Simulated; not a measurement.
C2H7AlO2 (SMILES C[O][Al]([CH3])[OH])

Input file:

```
crystal:
  periodic: [false, false, false]
  atoms:
    - {symbol: C, position_ang: [-1.404700, -0.274300, 1.507100]}
    - {symbol: O, position_ang: [-0.217900, 0.396400, 1.210800]}
    - {symbol: Al, position_ang: [0.797400, 0.468400, -0.138700]}
    - {symbol: C, position_ang: [0.451400, -0.514700, -1.773000]}
    - {symbol: O, position_ang: [2.171000, 1.453800, -0.023400]}
    - {symbol: H, position_ang: [-2.196100, 0.442900, 1.751600]}
    - {symbol: H, position_ang: [-1.761400, -0.896000, 0.674900]}
    - {symbol: H, position_ang: [-1.266100, -0.926900, 2.376200]}
    - {symbol: H, position_ang: [-0.519800, -0.248600, -2.200500]}
    - {symbol: H, position_ang: [1.216700, -0.314600, -2.525900]}
    - {symbol: H, position_ang: [0.432100, -1.593500, -1.591900]}
    - {symbol: H, position_ang: [2.374200, 1.952100, 0.766700]}
basis:
  gaussian: {orbitals: def2-SVP}
hamiltonian: {xc: hf}
accuracy: high
output: {forces: true, orbitals: {seedname: orbitals}}
```

Launched as:

```sh
dft run run.yaml --threads 1 --pin off --max-ram 2610MiB --events-out events.jsonl --progress --plain --runs-dir runs
```

Geometry: PBE0-D4/def2-TZVP.

The calculation used isolated molecule in a Gaussian basis; Hartree-Fock.

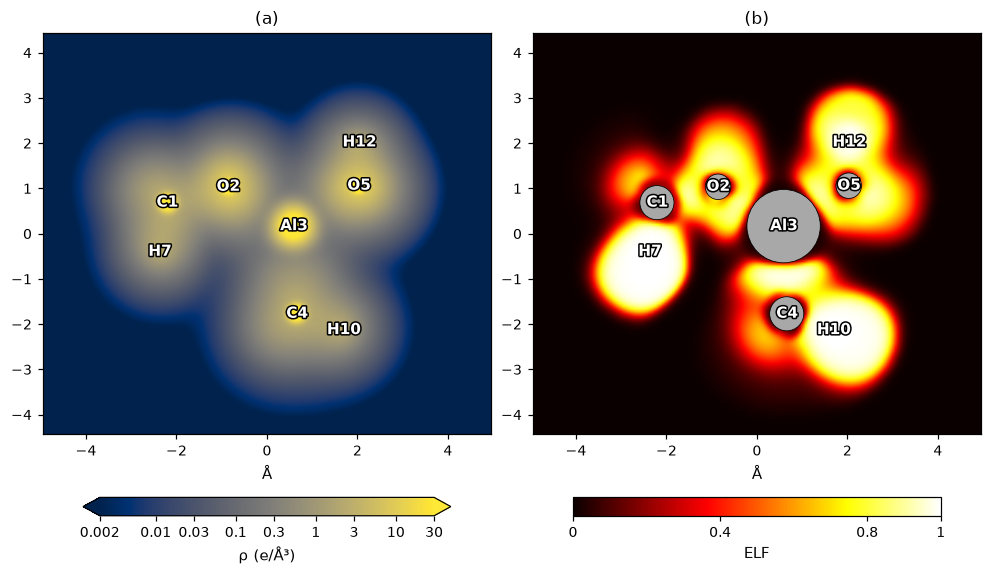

Figure 1. (a) electron density; (b) electron localisation function on the plane of atoms C4, Al3 and O5. Grey discs cover the atomic cores in the ELF map.

**Interpret the plot.**

The section cuts through C, O, Al and H sites.
C–O (1.40 Å): the density is about 2.1 e/Å³ at the midpoint; the ELF peaks at about 0.90 between the atoms (a shared but strongly polarised pair).
Al–O (1.69 Å): ρ at the midpoint is about 0.84 e/Å³; the ELF peaks at about 0.90 in the valence shell of O, 0.6 Å from its nucleus, and is about 0.40 at the midpoint.
C–Al (1.94 Å): ρ at the midpoint is about 0.78 e/Å³; the ELF peaks at about 1 between the atoms: a shared but strongly polarised pair.
O–H (0.96 Å): ρ at the midpoint is about 3.7 e/Å³; the ELF climbs to about 1 towards the hydrogen, as it does in any bond to H: a covalent bond by its length.
C–H (1.09 Å): the density is about 1.9 e/Å³ at the midpoint; the ELF climbs to about 1 towards the hydrogen (an ordinary covalent bond to hydrogen).
The ELF also peaks beside O5 and O2, away from the bonds: lone-pair regions.

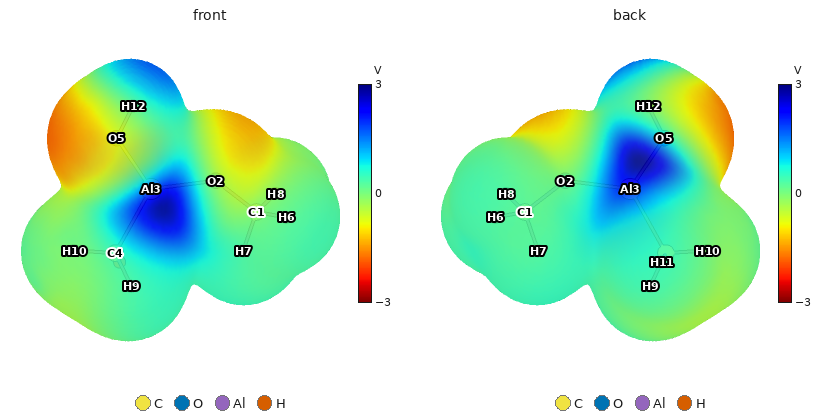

Figure 2. The electrostatic potential painted on the density surface at 0.001 e/bohr³, seen from the front and from behind; red is negative and blue positive.

**Where is the surface potential most negative and most positive?**

The most negative region (about −1.7 V, or −39 kcal/mol for a unit charge) lies over O5, the most positive (about +2.7 V, or +62 kcal/mol for a unit charge) over Al3. O5 is a likely acceptor of a hydrogen bond.

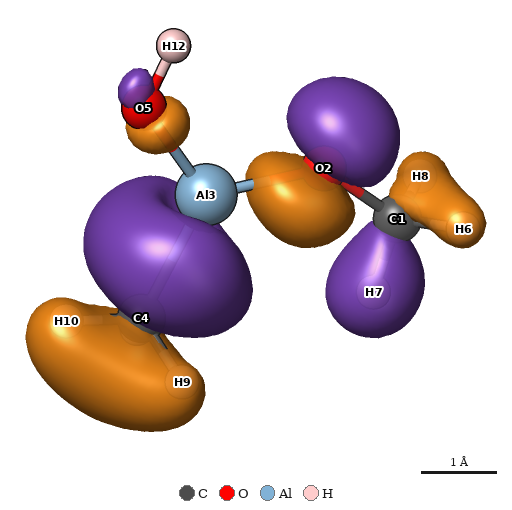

Figure 3. The HOMO at ±0.1 Å⁻³ᐟ² (orange and purple are the two phases), seen at a tilt.

**Describe this orbital and give its energy.**

Its weight (Hirshfeld) is mainly on C4 (about 40 %), O2 (about 25 %) and Al3 (about 15 %). Its energy is −11.53 eV.

Run time: the run behind this (12 atoms in its input) took 8.1 s on one thread of Arm Neoverse V1. The host was shared, so the time is rough. The program was a development build.
